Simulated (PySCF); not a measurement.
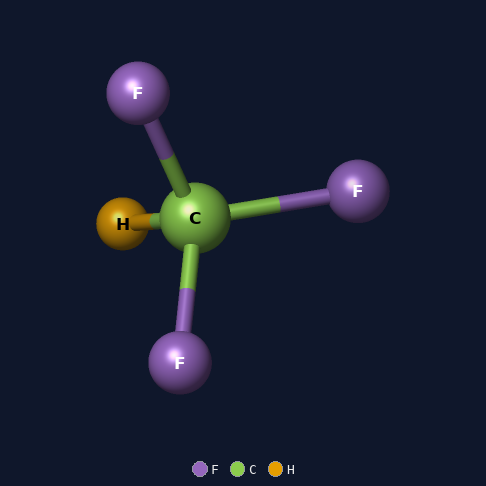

The picture shows a molecular structure as a ball-and-stick model.

The geometry was computed by an optimisation with PBE0-D3(BJ)/def2-SVP. No frequency run is at hand to confirm it as a minimum.

Description:

It has 5 atoms: 1 carbon, 1 hydrogen and 3 fluorine (CHF3). Its SMILES string is `FC(F)F`. Among its groups: C–F bond. This geometry has C3v symmetry. Coordination: 1 C tetrahedral.

More results for the same structure follow; atom numbers are the same in all pictures, views and colours differ.

### Geometry

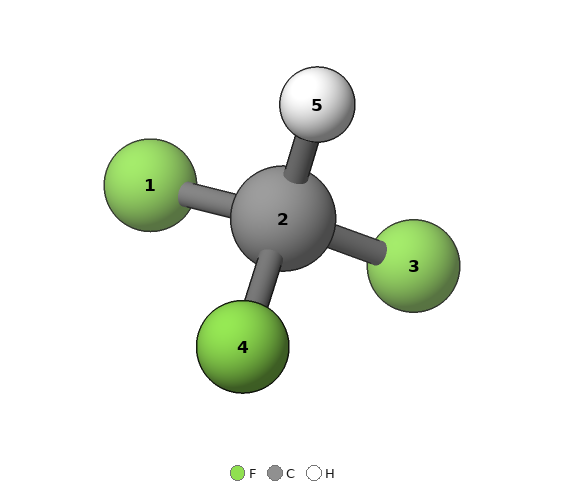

Numbered structure. No frequency run is at hand to confirm it as a minimum.

Give the bond lengths.

| bond | length (Å) | order |
| --- | --- | --- |
| F1–C2 | 1.328 | single |
| C2–F3 | 1.328 | single |
| C2–F4 | 1.327 | single |
| C2–H5 | 1.103 | single |

### NMR shielding

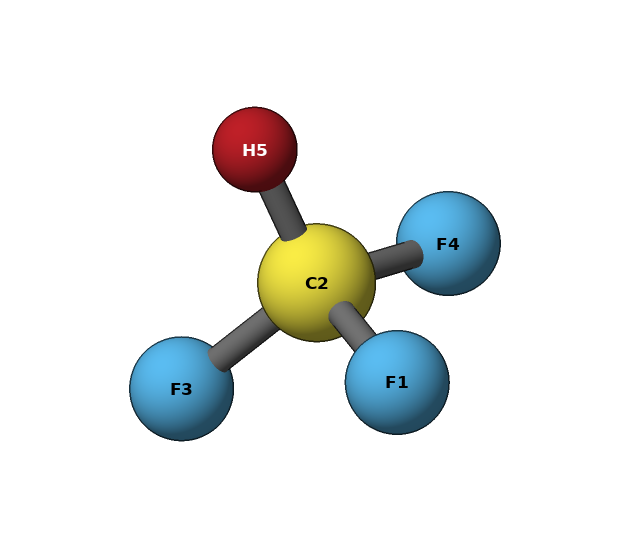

No frequency run is at hand to confirm it as a minimum. Properties computed with GIAO CAM-B3LYP/pcSseg-2 NMR shielding, non-relativistic, gas phase (PySCF 2.14.0). Principal shieldings σ11 ≤ σ22 ≤ σ33, span Ω = σ33 − σ11, skew κ = 3(σiso − σ22)/Ω.

Give the shielding tensors of the C atoms.

```
atom   σ11   σ22   σ33  σiso     Ω      κ
  C2  38.9  63.7  63.7  55.4  24.8  −1.00
```

Shieldings and span in ppm.

### Charges

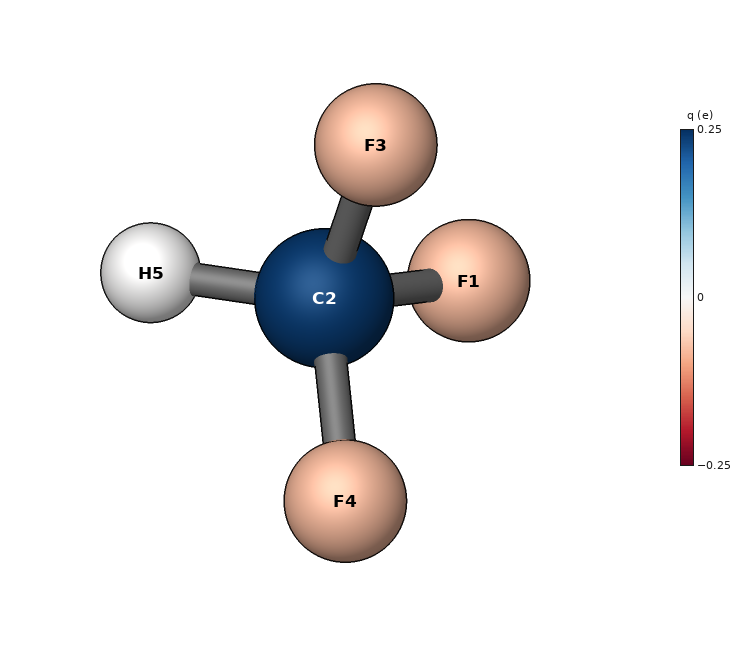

Atoms are coloured by their Hirshfeld charges. No frequency run is at hand to confirm it as a minimum. Properties computed with PBE0/STO-3G, gas phase (PySCF 2.14.0).

List the Hirshfeld charges.

| atom | value (e) |
| --- | --- |
| F1 | −0.08 |
| C2 | 0.24 |
| F3 | −0.08 |
| F4 | −0.08 |
| H5 | 0.00 |

### Levels of theory compared

No frequency run is at hand to confirm it as a minimum. Program: PySCF 2.14.0.

Tabulate HOMO energy (eV), dipole (D) at these levels: B97-2/pcSseg-2; B97-D/pcSseg-2; BLYP/pcSseg-2; BP86/pcSseg-2; CAM-B3LYP/pcSseg-2; PBE0/6-31G; PBE0/def2-TZVP; PBE0/pcSseg-2.

```json
{"level": "B97-2/pcSseg-2", "HOMO energy (eV)": "−11.06", "dipole (D)": "1.56"}
{"level": "B97-D/pcSseg-2", "HOMO energy (eV)": "−9.54", "dipole (D)": "1.48"}
{"level": "BLYP/pcSseg-2", "HOMO energy (eV)": "−9.45", "dipole (D)": "1.49"}
{"level": "BP86/pcSseg-2", "HOMO energy (eV)": "−9.57", "dipole (D)": "1.47"}
{"level": "CAM-B3LYP/pcSseg-2", "HOMO energy (eV)": "−12.96", "dipole (D)": "1.64"}
{"level": "PBE0/6-31G", "HOMO energy (eV)": "−11.22", "dipole (D)": "1.77"}
{"level": "PBE0/def2-TZVP", "HOMO energy (eV)": "−11.28", "dipole (D)": "1.52"}
{"level": "PBE0/pcSseg-2", "HOMO energy (eV)": "−11.35", "dipole (D)": "1.57"}
```

Timing: 10 timed runs behind this (inputs of 5 atoms) took 0.76 to 7.4 s of wall time each (median 5.5 s), on one thread of AMD EPYC 7B13 or Intel Xeon Platinum 8488C. Among them: PBE0/STO-3G NMR shielding, 0.76 s; PBE0/pcSseg-2 NMR shielding, 4.5 s; B97-2/pcSseg-2 NMR shielding, 5.2 s; PBE0-D3(BJ)/def2-SVP geometry optimisation, 5.8 s; BP86/pcSseg-2 NMR shielding, 7 s; BLYP/pcSseg-2 NMR shielding, 7.4 s. The times give a sense of scale, and aren't a controlled comparison. The hosts were shared with other jobs.
